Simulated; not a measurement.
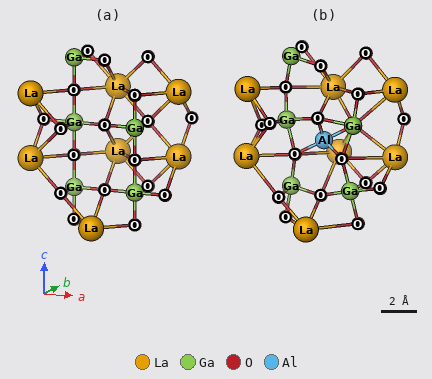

Left: perfect LaGaO3. Right: the same region with one point defect, after relaxing the atoms in a supercell of 40 sites. The picture is a ball-and-stick view of the atoms within 6.0 Å of one point, in a slice 3.4 Å thick across the line of sight, seen from a free direction.

Method: DFT, PBEsol, PAW, plane waves. (plane-wave cutoff 420 eV; k-point mesh 1 × 1 × 1; mesh shifted by (0.25, 0.25, 0.25); collinear spin) Fermi-Dirac smearing of 0.01 eV. A uniform background neutralises the charged cell. The axes drawn are those of the host's conventional cell.

> What kind of defect was made?

An extra aluminium atom is put between the host's atoms (an interstitial).

The charge state of the cell is +2.

> What does the relaxation do around it?

The Al atom starts at a place that has, in the undisturbed host, about 4 O at 1.93 to 1.94 Å, 2 La at 1.93 Å around it and ends with 5 O at 1.72 to 2.00 Å. Of the host's atoms, a lanthanum atom moves furthest from its site, by 0.78 Å. The Al atom itself moves about 1.06 Å from where it was put, the exact value depending on how a shift of the host is counted. The cell's net moment is 1.00 μB.

Limits of the set-up: the periodic images lie only 7.7 Å apart, so the values are limited by the cell's size; the cell is charged, on a uniform background, and energies carry no finite-size correction.

Timing: the PBEsol relaxation behind this (41 atoms in its input) needed 3.7 min on 7 threads of Arm Neoverse V2. Launch command: `dft run in.yaml --threads 7 --pin off --max-ram 13300MiB --runs-dir r --events-out ev --progress --plain`. The machine was shared, and the program was a development build.
